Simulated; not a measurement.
# Emission and its phonon sideband

A model of a colour centre with displaced harmonic modes; the modes are chosen for illustration and stand for no material. The left panel shows one vibration and how strongly an electronic transition excites it, the right one the spectrum that follows, at 300 K, 400 K and 600 K. The transition without any vibration lies at 3.685 eV (dashed).

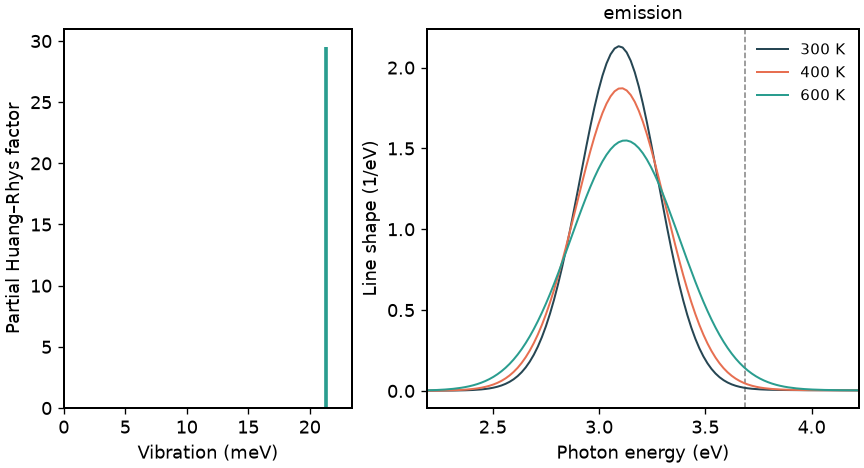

The Huang–Rhys factor is 29.50, the mean number of quanta that the transition leaves behind at low temperature, and the relaxation energy 0.63 eV. At absolute zero the zero-phonon line has a share exp(−29.50) = 1.5 × 10⁻¹³ of the line shape, before the factor of the photon energy that emission and absorption add, so the spectrum is all sideband. From 300 K to 600 K the emission's width at half height goes from 418 to 589 meV.

Values given without a source come from calculations.

The run (sum-sidebands (post-processing)) took 1.6 s on 1 thread of Arm Neoverse N1, shared host.
